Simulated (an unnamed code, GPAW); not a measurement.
## B/Na(110): work function by functional and basis

How far do functional and basis move the work function of B/Na(110)?

Method: unnamed-code plane waves; slab in vacuum with a dipole correction, relaxation; PAW set soft_1, in the first sound run; inputs show where later runs differ, in GPAW 26.7.0 and the unnamed code.

**1. The starting structure**

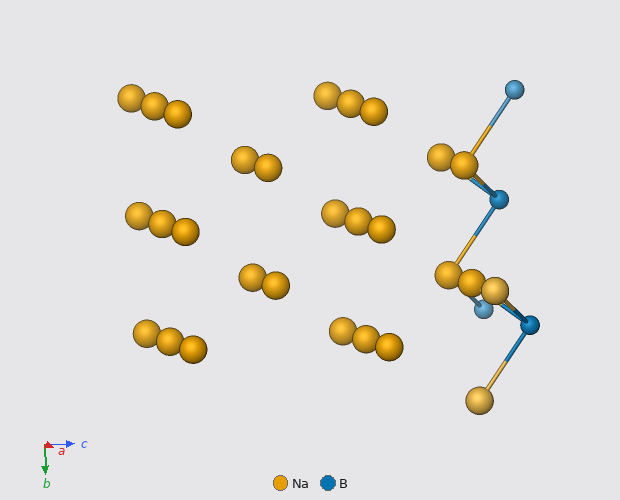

The starting structure, seen from the side, with the c axis across the page (sodium orange, boron blue). Some periodic images of atoms are drawn too.

The cell holds 18 atoms: 16 Na and 2 B. Cell: a = 7.327 Å, b = 7.327 Å, c = 26.427 Å, α = 90.0°, β = 90.0°, γ = 70.5°. Vacuum lies along c.

**2. Relaxing the atoms**

The atoms are relaxed first, since the surface dipole, and with it the work function, follows the positions of the outer layers. The lowest 8 atoms are held at bulk positions and keep their forces.

Contents of input.yaml:

```yaml
crystal:
  lattice:
    - [5.9821233688, -4.23, 0.0]
    - [5.9821233688, 4.23, 0.0]
    - [0.0, 0.0, 26.4268567906]
  atoms:
    - { symbol: Na, position: [0.0, 0.0, 0.3027223428] }
    - { symbol: Na, position: [0.25, 0.25, 0.4159049928] }
    - { symbol: Na, position: [0.0, 0.0, 0.5290876429] }
    - { symbol: Na, position: [0.25, 0.25, 0.642270293] }
    - { symbol: Na, position: [0.0, 0.5, 0.3027223428] }
    - { symbol: Na, position: [0.25, 0.75, 0.4159049928] }
    - { symbol: Na, position: [0.0, 0.5, 0.5290876429] }
    - { symbol: Na, position: [0.25, 0.75, 0.642270293] }
    - { symbol: Na, position: [0.5, 0.0, 0.3027223428] }
    - { symbol: Na, position: [0.75, 0.25, 0.4159049928] }
    - { symbol: Na, position: [0.5, 0.0, 0.5290876429] }
    - { symbol: Na, position: [0.75, 0.25, 0.642270293] }
    - { symbol: Na, position: [0.5, 0.5, 0.3027223428] }
    - { symbol: Na, position: [0.75, 0.75, 0.4159049928] }
    - { symbol: Na, position: [0.5, 0.5, 0.5290876429] }
    - { symbol: Na, position: [0.75, 0.75, 0.642270293] }
    - { symbol: B, position: [0.42, 0.42, 0.6972776572] }
    - { symbol: B, position: [0.92, 0.92, 0.6972776572] }
kpoints:
  mp_grid: { grid: [5, 5, 1] }
hamiltonian:
  xc: pbe
  pseudopotentials: { kind: paw, paw: { folder: soft_1 } }
scf:
  occupations: { method: fermi_dirac, width: 0.1 }
efield:
  axis: 3
  dipole_correction: true
  ramp_width: 0.05
relax:
  f_tol: 0.02
  max_steps: 60
  constraints: [{ sites: [0, 1, 4, 5, 8, 9, 12, 13] }]
output:
  write_potential: true
  write_density: true
  volumetric_format: npy
```

On the command line:

```
$ dft run input.yaml --threads 4 --pin off --max-ram 8192MiB --backend cpu --events-out ev --progress --plain --runs-dir out
```

Numbers of over 12 decimals in the logs are rounded to 6 here.

The log of the run:

```text
Engine: dft, aarch64-unknown-linux-gnu
Pseudopotentials: kind: paw
Pseudopotential: Na, paw, valence charge 9, recommended cutoff 420 eV (normal), soft_1/Na.paw
Pseudopotential: B, paw, valence charge 3, recommended cutoff 420 eV (normal), soft_1/B.paw
Functional definition: PBE
  parameter kappa = 0.804
  parameter beta = 0.066725
  exchange = pbe_x(kappa = kappa, mu = beta*pi^2/3)
  correlation = pbe_c(beta = beta)
Crystal: 18 atoms, lattice volume = 1337.431 Å³
Basis set: ecut = 420 eV, 26149 PW (Γ), exchange–correlation on 100×100×360 points (8 copies of the dense FFT grid, shifted against one another)
Bands: 93, of which v1, the nominal top of the filled ones, is band 75 counted from 1 (74 counted from 0)
Symmetry: 4 space group operations
Space group: Pm (ITA 6), of the structure as read, at distance tolerance 1.1e-4 Å
k-points: 9 of 25 (time reversal used)
Non-local potential: Na, projectors of the file, l = 0: 3, l = 1: 2, l = 2: 1
Non-local potential: B, projectors of the file, l = 0: 2, l = 1: 2, l = 2: 1
PAW form: soft (Blöchl's): semilocal exchange-correlation on the pseudo side does not see the compensation charge
PAW one-centre angular grid: Na, 110 points (default); XC on 64 Gauss nodes
PAW one-centre angular grid: B, 110 points (default); XC on 64 Gauss nodes
Initial density: superposition of atomic densities (neutral atoms: chi_scale 0, normalization atom)
Initial wavefunctions: pseudopotential atomic-orbital guess
Functional: x = pbe(κ = 0.804, μ = 0.219515), c = pbe(β = 0.066725)
SCF iter   1: F=—  HF=-24088.022175 eV  |F-HF|=—  |Δ(HF+E_count)|=         —  Δρ=2.64e-2  dr2=1.44e2  ethr=3.10e-3  p=0.000 e·Å  D=1.05e-7 V/Å  ΔV_dip=-0.00 eV  dr2_dipole=8.53e1  V_vac-E_F(+/−)=4.86/4.86 eV  ⟨swp⟩=11.3  Hψ=4418  notcnv=0  defer=4
efield: sawtooth ramp at fractional position 0.9750 (placed from the atoms, in the widest stretch of the axis that holds none; the zero of the levels goes with the place), width 0.0500; the density the first Hamiltonian is built on has a dipole p = 0.000 e·Å; the dipole correction subtracts the counter field D = 1.05e-7 V/Å, which shifts the + side's vacuum level by -0.00 eV against the − side's; the planar-averaged density in the ramp window peaks in size at 7.1e-6 e/Å³
preconditioner: auto → LDOS  [metal: Δε(μ)=0.018 eV  Ē_g=3.744 eV  σ=0.100 eV  W_gap=0.05  n_scr=158 (ndim 8)  ℏωp=4.8 eV  f_vac=0.471  D(μ)=9.41/eV (n_scr^D=34)  β→1.0]
SCF iter   2: F=—  HF=-24085.094990 eV  |F-HF|=—  |Δ(HF+E_count)|=    2.93e0  Δρ=1.02e-2  dr2=2.84e1  ethr=3.10e-3  p=-1.041 e·Å  D=-1.41e-1 V/Å  ΔV_dip=3.72 eV  dr2_dipole=2.49e1  V_vac-E_F(+/−)=5.32/1.60 eV  ⟨swp⟩=5.8  Hψ=1536  notcnv=0  defer=10
SCF iter   3: F=—  HF=-24084.055835 eV  |F-HF|=—  |Δ(HF+E_count)|=    1.04e0  Δρ=1.91e-3  dr2=2.27e-1  ethr=3.10e-3  p=-0.548 e·Å  D=-7.42e-2 V/Å  ΔV_dip=1.96 eV  dr2_dipole=5.40e-2  V_vac-E_F(+/−)=4.81/2.85 eV  ⟨swp⟩=4.7  Hψ=1174  notcnv=0
SCF iter   4: F=—  HF=-24084.057799 eV  |F-HF|=—  |Δ(HF+E_count)|=   1.96e-3  Δρ=5.10e-4  dr2=1.62e-2  ethr=1.52e-4  p=-0.512 e·Å  D=-6.93e-2 V/Å  ΔV_dip=1.83 eV  dr2_dipole=1.66e-3  V_vac-E_F(+/−)=4.67/2.84 eV  ⟨swp⟩=2.3  Hψ=1103  notcnv=0
SCF iter   5: F=—  HF=-24084.058631 eV  |F-HF|=—  |Δ(HF+E_count)|=   8.33e-4  Δρ=2.60e-4  dr2=2.63e-3  ethr=1.08e-5  p=-0.486 e·Å  D=-6.57e-2 V/Å  ΔV_dip=1.74 eV  dr2_dipole=8.83e-5  V_vac-E_F(+/−)=4.55/2.82 eV  ⟨swp⟩=2.1  Hψ=967  notcnv=0
SCF iter   6: F=—  HF=-24084.058688 eV  |F-HF|=—  |Δ(HF+E_count)|=   5.72e-5  Δρ=1.35e-4  dr2=8.29e-4  ethr=1.75e-6  p=-0.474 e·Å  D=-6.41e-2 V/Å  ΔV_dip=1.70 eV  dr2_dipole=3.62e-5  V_vac-E_F(+/−)=4.50/2.80 eV  ⟨swp⟩=2.0  Hψ=974  notcnv=0
SCF iter   7: F=—  HF=-24084.058637 eV  |F-HF|=—  |Δ(HF+E_count)|=   5.18e-5  Δρ=3.87e-5  dr2=7.07e-5  ethr=5.53e-7  p=-0.470 e·Å  D=-6.35e-2 V/Å  ΔV_dip=1.68 eV  dr2_dipole=9.26e-6  V_vac-E_F(+/−)=4.48/2.80 eV  ⟨swp⟩=2.0  Hψ=946  notcnv=0
SCF iter   8: F=-24084.058639 eV  HF=-24084.058640 eV  |F-HF|=1.20e-6  |Δ(HF+E_count)|=   3.70e-6  Δρ=1.35e-5  dr2=3.33e-6  ethr=6.67e-9  p=-0.467 e·Å  D=-6.32e-2 V/Å  ΔV_dip=1.67 eV  dr2_dipole=1.81e-7  V_vac-E_F(+/−)=4.47/2.80 eV  ⟨swp⟩=11.9  Hψ=7223  notcnv=0
SCF 1 converged in 8 iterations: F = -24084.058639 eV  dr2 = 3.33e-6
  greatest PAW one-centre occupation: 0.999 electrons in one spin orbital (limit 2), on the Na atom at site 15 (counted from 0), in its partial waves of l = 0
relax step   1: F+E_penalty+E_count = -24084.05863909 eV  Δ(F+E_penalty+E_count) = +0.000e0 eV  max|allowed force component| = 4.121e-1 eV/Å  Δτ_max = 0.0000 Å  (8 SCF iters, dr2 threshold 1.00e-5 eV, accepted)
Initial density: handed on by an earlier stage of this run
Initial wavefunctions: those handed on with the density
iter 1 solved again at ethr=1.76e-4 eV; its pass at ethr=3.10e-3 eV (dr2=2.63e-1 eV) is discarded
SCF iter   1: F=—  HF=-24084.296848 eV  |F-HF|=—  |Δ(HF+E_count)|=         —  Δρ=1.83e-3  dr2=3.56e-1  ethr=1.76e-4  p=-0.467 e·Å  D=-6.32e-2 V/Å  ΔV_dip=1.67 eV  dr2_dipole=1.48e-1  V_vac-E_F(+/−)=4.50/2.83 eV  ⟨swp⟩=1.0  Hψ=2669  notcnv=0
efield: sawtooth ramp at fractional position 0.9750 (handed on by an earlier solve), width 0.0500; the density the first Hamiltonian is built on has a dipole p = -0.467 e·Å; the dipole correction subtracts the counter field D = -6.32e-2 V/Å, which shifts the + side's vacuum level by +1.67 eV against the − side's; the planar-averaged density in the ramp window peaks in size at 7.0e-6 e/Å³
eigensolver tolerance schedule calibrated: the retry pair's looser diagonalisation under-reported the residual by θ = 0.26 (0.21/decade); ethr = c·dr2/N_el runs at the constant in force after the calibration composes with the one it found (an armed cap, an earlier calibration), c = 2.3e-2
preconditioner: auto → LDOS  [metal: Δε(μ)=0.016 eV  Ē_g=3.331 eV  σ=0.100 eV  W_gap=0.04  n_scr=158 (ndim 8)  ℏωp=4.8 eV  f_vac=0.486  D(μ)=14.30/eV (n_scr^D=60)  β→1.0]
SCF iter   2: F=—  HF=-24084.279512 eV  |F-HF|=—  |Δ(HF+E_count)|=   1.73e-2  Δρ=7.81e-4  dr2=1.10e-2  ethr=5.46e-5  p=-0.461 e·Å  D=-6.24e-2 V/Å  ΔV_dip=1.65 eV  dr2_dipole=9.62e-4  V_vac-E_F(+/−)=4.45/2.80 eV  ⟨swp⟩=2.0  Hψ=962  notcnv=0
SCF iter   3: F=—  HF=-24084.280891 eV  |F-HF|=—  |Δ(HF+E_count)|=   1.38e-3  Δρ=3.15e-4  dr2=4.16e-3  ethr=1.69e-6  p=-0.456 e·Å  D=-6.17e-2 V/Å  ΔV_dip=1.63 eV  dr2_dipole=1.31e-4  V_vac-E_F(+/−)=4.43/2.80 eV  ⟨swp⟩=2.0  Hψ=1054  notcnv=0
[...]
relax step  26: F+E_penalty+E_count = -24087.07107035 eV  Δ(F+E_penalty+E_count) = -2.456e-3 eV  max|allowed force component| = 1.793e-2 eV/Å  Δτ_max = 0.0963 Å  (8 SCF iters, accepted)
SCF iter   1: F=—  HF=-24087.087402 eV  |F-HF|=—  |Δ(HF+E_count)|=         —  Δρ=1.06e-3  dr2=6.62e-2  ethr=6.53e-4  p=0.058 e·Å  D=7.81e-3 V/Å  ΔV_dip=-0.21 eV  dr2_dipole=4.32e-3  V_vac-E_F(+/−)=2.68/2.89 eV  ⟨swp⟩=5.2  Hψ=1901  notcnv=0
efield: sawtooth ramp at fractional position 0.9750 (handed on by an earlier solve), width 0.0500; the density the first Hamiltonian is built on has a dipole p = 0.058 e·Å; the dipole correction subtracts the counter field D = 7.81e-3 V/Å, which shifts the + side's vacuum level by -0.21 eV against the − side's; the planar-averaged density in the ramp window peaks in size at 4.7e-6 e/Å³
preconditioner: auto → LDOS  [metal: Δε(μ)=0.049 eV  Ē_g=3.419 eV  σ=0.100 eV  W_gap=0.12  n_scr=158 (ndim 8)  ℏωp=4.8 eV  f_vac=0.507  D(μ)=11.18/eV (n_scr^D=48)  β→1.0]
SCF iter   2: F=—  HF=-24087.073058 eV  |F-HF|=—  |Δ(HF+E_count)|=   1.43e-2  Δρ=5.39e-4  dr2=9.56e-3  ethr=4.41e-5  p=0.064 e·Å  D=8.69e-3 V/Å  ΔV_dip=-0.23 eV  dr2_dipole=2.69e-3  V_vac-E_F(+/−)=2.67/2.90 eV  ⟨swp⟩=2.0  Hψ=1249  notcnv=0
SCF iter   3: F=—  HF=-24087.074280 eV  |F-HF|=—  |Δ(HF+E_count)|=   1.22e-3  Δρ=1.98e-4  dr2=1.45e-3  ethr=6.38e-6  p=0.057 e·Å  D=7.70e-3 V/Å  ΔV_dip=-0.20 eV  dr2_dipole=4.19e-6  V_vac-E_F(+/−)=2.69/2.89 eV  ⟨swp⟩=2.0  Hψ=1201  notcnv=0
SCF iter   4: F=—  HF=-24087.074356 eV  |F-HF|=—  |Δ(HF+E_count)|=   7.59e-5  Δρ=1.08e-4  dr2=1.06e-4  ethr=9.64e-7  p=0.057 e·Å  D=7.77e-3 V/Å  ΔV_dip=-0.21 eV  dr2_dipole=4.13e-6  V_vac-E_F(+/−)=2.69/2.89 eV  ⟨swp⟩=2.0  Hψ=1460  notcnv=0
SCF iter   5: F=—  HF=-24087.074329 eV  |F-HF|=—  |Δ(HF+E_count)|=   2.64e-5  Δρ=2.58e-5  dr2=1.07e-5  ethr=7.07e-8  p=0.057 e·Å  D=7.76e-3 V/Å  ΔV_dip=-0.21 eV  dr2_dipole=2.17e-6  V_vac-E_F(+/−)=2.69/2.89 eV  ⟨swp⟩=2.0  Hψ=1462  notcnv=0
SCF iter   6: F=—  HF=-24087.074446 eV  |F-HF|=—  |Δ(HF+E_count)|=   1.17e-4  Δρ=1.00e-5  dr2=1.38e-6  ethr=7.13e-9  p=0.057 e·Å  D=7.78e-3 V/Å  ΔV_dip=-0.21 eV  dr2_dipole=9.04e-9  V_vac-E_F(+/−)=2.69/2.89 eV  ⟨swp⟩=2.0  Hψ=1458  notcnv=0
SCF iter   7: F=—  HF=-24087.074447 eV  |F-HF|=—  |Δ(HF+E_count)|=   4.73e-7  Δρ=1.45e-6  dr2=1.22e-7  ethr=9.22e-10  p=0.058 e·Å  D=7.79e-3 V/Å  ΔV_dip=-0.21 eV  dr2_dipole=5.19e-8  V_vac-E_F(+/−)=2.69/2.89 eV  ⟨swp⟩=2.0  Hψ=1456  notcnv=0
SCF iter   8: F=-24087.074447 eV  HF=-24087.074447 eV  |F-HF|=3.24e-9  |Δ(HF+E_count)|=   3.60e-8  Δρ=4.84e-7  dr2=7.09e-9  ethr=6.67e-11  p=0.058 e·Å  D=7.78e-3 V/Å  ΔV_dip=-0.21 eV  dr2_dipole=1.14e-9  V_vac-E_F(+/−)=2.69/2.89 eV  ⟨swp⟩=8.3  Hψ=4575  notcnv=0
SCF 27 converged in 8 iterations: F = -24087.074447 eV  dr2 = 7.09e-9
relax step  27: F+E_penalty+E_count = -24087.07444685 eV  Δ(F+E_penalty+E_count) = -3.377e-3 eV  max|allowed force component| = 8.215e-3 eV/Å  Δτ_max = 0.1458 Å  (8 SCF iters, accepted)
NSCF: frozen V_eff on 9 k-points
the band table was solved once a step of the walk had ended and its energy, with any forces and stress, was formed, with the checks that follow a solve (3900 applications of the Hamiltonian). They found nothing against the state; the energy, forces and stress were not computed again (output.eigenvalues in the input reference)
WARN: The output density's exchange-correlation potential varies sharply where the density is thin. Do not read a vacuum level from v_tot or v_xc, or from such a field of the output density. On a cell that repeats whose density bears no net charge and no dipole along the vacuum's axis use v_es (v_loc + v_h of the components); under efield.dipole_correction with no amplitude use v_es + v_field, which holds any externa [...]
SCF converged after 8 iterations
Free energy (F): -24087.074447 eV
Harris-Foulkes:  -24087.074447 eV  (|F-HF|=3.24e-9)
Internal energy: -24086.714093 eV  (E = F + TS)
E sigma→0 (E₀):  -24086.894270 eV
Entropy (-TS):   -0.360354 eV (-20.020 meV/atom)
Fermi energy:    -0.700778 eV
Dipole field:    D = 0.007766 V/Å  (p = 0.057403 e·Å, saw-weighted, corrected)
Work function:   Φ+ = 2.6867 eV   Φ− = 2.8919 eV
Levels:          The Fermi level and band energies are counted from a zero that moves with the ramp; work functions are not
--- Per-component energies (eV) ---
  E_band       = -4211.527151
  E_kinetic    = 1882.599947
  E_local      = -80401.167163  (includes V_loc(G=0)·N_el)
  E_nonlocal   = 4473.716280
  E_hartree    = 36117.289548
  E_xc         = -638.171523
  E_vxc        = -812.627705  (∫ρ·V_xc dr)
  E_paw        = -4851.089476  (= ΣΔE_a)
  E_vpaw       = -1589.271917  (= ΣTr[D̂ρ^β])
  E_aug_tail   = 0.000251  (compensation charges beyond the density's cutoff)
  E_efield     = 0.000223  (sawtooth field / dipole correction)
  E_vefield    = 0.643494  (∫n·V_field dr)
  E_ewald      = 19330.107820
  E_smearing   = -0.360354  (= −TS)
  E_closure    = -0.000000  (closes the sum)
  Σ components = -24087.074447   (vs F -24087.074447, Δ=0.00e0)
--- Forces (eV/Å), atoms counted from 1 ---
  atom   1  Na     0.00392611     0.00000000     0.02088409
  atom   2  Na    -0.00250046     0.00000000     0.05335562
  atom   3  Na    -0.00505692     0.00000000    -0.00421209
  atom   4  Na    -0.00495045     0.00000000     0.00179423
  atom   5  Na    -0.00391567     0.00000000     0.01851297
  atom   6  Na     0.01099396     0.00000000    -0.08068916
  atom   7  Na     0.00313415    -0.00000000    -0.00821511
  atom   8  Na    -0.00016833    -0.00000000    -0.00708182
  atom   9  Na    -0.00391567     0.00000000     0.01851297
  atom  10  Na     0.01099396     0.00000000    -0.08068916
  atom  11  Na     0.00313415    -0.00000000    -0.00821511
  atom  12  Na    -0.00016833    -0.00000000    -0.00708182
  atom  13  Na     0.00392611     0.00000000     0.02088409
  atom  14  Na    -0.00250046     0.00000000     0.05335562
  atom  15  Na    -0.00505692     0.00000000    -0.00421209
  atom  16  Na    -0.00495045     0.00000000     0.00179423
  atom  17  B     -0.00144872     0.00000000     0.00566668
  atom  18  B     -0.00144872     0.00000000     0.00566668
  max |Σ_I F_I| component: 3.08e-5 eV/Å
--- Band table (eV; the first three rows and the last of 9) ---
  k-point 0: bands = [... 71 lower, -0.9971, -0.9482, -0.7613, -0.4765, -0.3900, -0.3828, -0.2520, 0.0757, ... 14 higher]
  k-point 1: bands = [... 71 lower, -1.3326, -1.1978, -0.8661, -0.6157, -0.6015, -0.1181, -0.1007, 0.1003, ... 14 higher]
  k-point 2: bands = [... 71 lower, -1.3833, -1.1419, -1.0294, -0.7204, -0.6371, -0.5556, -0.4725, 0.1001, ... 14 higher]
  k-point 8: bands = [... 71 lower, -1.5802, -1.2381, -1.1309, -0.7009, -0.5554, -0.4579, -0.4114, 0.1022, ... 14 higher]
--- Relaxed structure (27 steps of the walk, 26 accepted, 0 SCFs on fresh bases) ---
  F+E_penalty+E_count = -24087.07444685 eV   max|allowed force component| = 8.215e-3 eV/Å
  atoms:
    - { symbol: Na, position: [0.0, 0.0, 0.3027223428] }
    - { symbol: Na, position: [0.25, 0.25, 0.4159049928] }
    - { symbol: Na, position: [0.0068764, 0.0068764, 0.526542] }
    - { symbol: Na, position: [0.138569, 0.138569, 0.635391] }
    - { symbol: Na, position: [0.0, 0.5, 0.3027223428] }
    - { symbol: Na, position: [0.25, 0.75, 0.4159049928] }
    - { symbol: Na, position: [0.023451, 0.523451, 0.539607] }
    - { symbol: Na, position: [0.140627, 0.640627, 0.654986] }
    - { symbol: Na, position: [0.5, 0.0, 0.3027223428] }
    - { symbol: Na, position: [0.75, 0.25, 0.4159049928] }
    - { symbol: Na, position: [0.523451, 0.023451, 0.539607] }
    - { symbol: Na, position: [0.640627, 0.140627, 0.654986] }
    - { symbol: Na, position: [0.5, 0.5, 0.3027223428] }
    - { symbol: Na, position: [0.75, 0.75, 0.4159049928] }
    - { symbol: Na, position: [0.506876, 0.506876, 0.526542] }
    - { symbol: Na, position: [0.638569, 0.638569, 0.635391] }
    - { symbol: B, position: [0.348937, 0.348937, 0.596477] }
    - { symbol: B, position: [0.848937, 0.848937, 0.596477] }
```

Elapsed: 11 min, on 4 threads of Arm Neoverse V1, shared host; peak memory 2.7 GiB.

Relaxation path (22 of 27):

| step | energy less that of the first step (eV) | largest force component (eV/Å) |
| --- | --- | --- |
| 1 | 0.0000 | 0.4121 |
| 2 | -0.2218 | 0.2938 |
| 3 | -0.3900 | 0.2263 |
| 5 | -0.7565 | 0.1456 |
| 6 | -0.8621 | 0.0959 |
| 7 | -0.9300 | 0.1330 |
| 8 | -1.0168 | 0.1876 |
| 10 | -1.3755 | 0.4853 |
| 11 | -1.6431 | 0.5693 |
| 12 | -1.9390 | 0.5339 |
| 13 | -2.2367 | 0.4235 |
| 15 | -2.6977 | 0.1499 |
| 16 | -2.8116 | 0.1112 |
| 17 | -2.8850 | 0.0507 |
| 18 | -2.9395 | 0.0789 |
| 20 | -2.9925 | 0.0371 |
| 21 | -3.0001 | 0.0216 |
| 22 | -3.0029 | 0.0198 |
| 23 | -3.0062 | 0.0260 |
| 25 | -3.0100 | 0.0178 |
| 26 | -3.0124 | 0.0179 |
| 27 | -3.0158 | 0.0082 |

Relaxation step 24 was tried and not accepted.

Forces are held to the 4 operations that the run works with; a distortion that breaks them can't arise in this run.

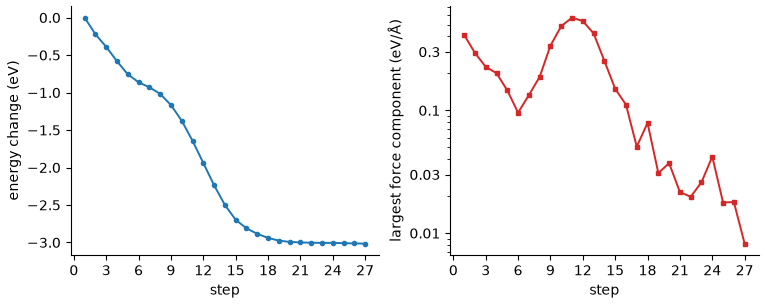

Energy and largest force along the relaxation.

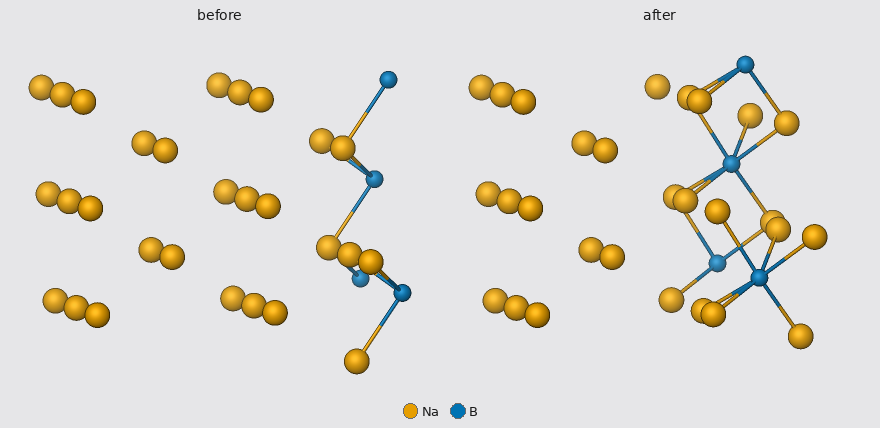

Before and after, at one scale. Bonds to atoms that aren't drawn are left out.

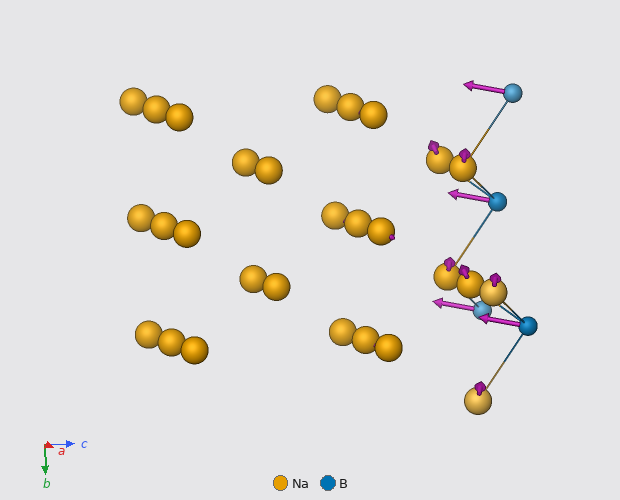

Displacements in the relaxation, scaled; the longest in the cell stands for 2.80 Å. Some periodic images of atoms are drawn too.

The atoms that moved most (Å):

| atom | dx | dy | dz | length |
| --- | --- | --- | --- | --- |
| B18 | -0.850 | 0.000 | -2.664 | 2.796 |
| B17 | -0.850 | 0.000 | -2.664 | 2.796 |
| Na8 | -1.309 | 0.000 | 0.336 | 1.351 |
| Na12 | -1.309 | 0.000 | 0.336 | 1.351 |
| Na16 | -1.333 | 0.000 | -0.182 | 1.346 |
| Na4 | -1.333 | 0.000 | -0.182 | 1.346 |
| Na11 | 0.281 | 0.000 | 0.278 | 0.395 |
| Na7 | 0.281 | 0.000 | 0.278 | 0.395 |

Numbers from this step:

| Property | Result |
| --- | --- |
| free energy | -24087.0744 eV |
| smearing term TS | 0.3604 eV |
| symmetry operations | 4 |
| upper work function | 2.687 eV |
| lower work function | 2.892 eV |
| dipole along the normal | 0.05740 e·Å |
| dipole field | 0.007766 V/Å |
| vacuum level above | 1.986 eV |
| vacuum level below | 2.191 eV |

(Part 1 of 3 ends here.)

[Logs are printed without paths, hosts, clocks, repeated set-up lines and the standing remarks that a program may print on its own settings, such as how far it seeks lower states.]

[Hosts, paths, dates, database ids (printed as entryN), source tags and the programs' standing remarks are cut or masked in the printed files.]
